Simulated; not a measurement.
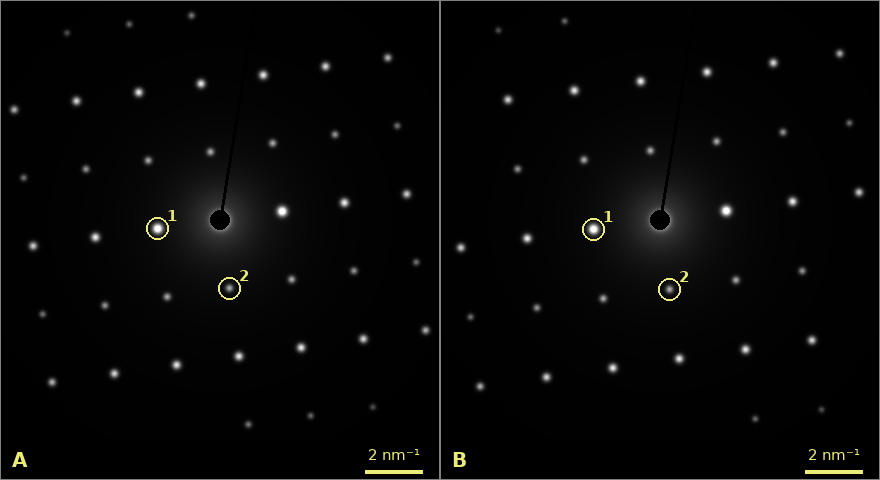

Kinematic electron diffraction patterns (120 kV, B = 0.5 Å², same scale) along [011] of the run's own cell, for the start and the end of one relaxation of CuH6Pt with DFT PBE, scalar-relativistic, plane waves, PAW. k mesh 12×12×12. The start is a generated model structure, and the relaxation ends in the nearest stationary point of its symmetry, not necessarily the ground state. Spot 1 is 0 -1 1 and spot 2 is 1 0 0 in both.

Start structure:

```
Cu H Pt
1.0
     4.23587    2.44558    1.61988
    -4.23587    2.44558    1.61988
     0.00000   -4.89116    1.61988
Cu H Pt
1 6 1
Direct
  0.50000 0.50000 0.50000
  0.31680 0.31680 0.06023
  0.06023 0.31680 0.31680
  0.31680 0.06023 0.31680
  0.93977 0.68320 0.68320
  0.68320 0.68320 0.93977
  0.68320 0.93977 0.68320
  0.00000 0.00000 0.00000
```

**Which pattern belongs to the start structure, and which to the relaxed one?**

B is the start: its cell gives d(1) = 4.236 Å, d(2) = 4.051 Å and an angle of 90.0°. A is the relaxed structure, with d(1) = 4.514 Å (+6.6 %), d(2) = 4.124 Å (+1.8 %) and 90.0°.

**What did the relaxation do to the structure and the energy?**

The volume changed by +13.4 % to 14.28 Å³ an atom; with the mean shift removed, the atoms moved by up to 0.08 Å relative to the cell; the space group stayed R-3m (No. 166); the free energy fell by 1.2 meV an atom. Relaxed cell: a = 5.458 Å, b = 5.458 Å, c = 5.458 Å, α = 111.60°, β = 111.60°, γ = 111.60°.

Time and hardware: the PBE cell relaxation behind this (8 atoms in its input) took 4.1 min of wall time on one thread of Arm Neoverse V2, with a peak memory of 0.78 GiB. Command: `dft run input.yaml --threads 1 --pin off --max-ram 2560MiB --backend cpu --events-out ev --progress --plain --runs-dir out`. The host was shared, so the time is rough. The program was a development build.
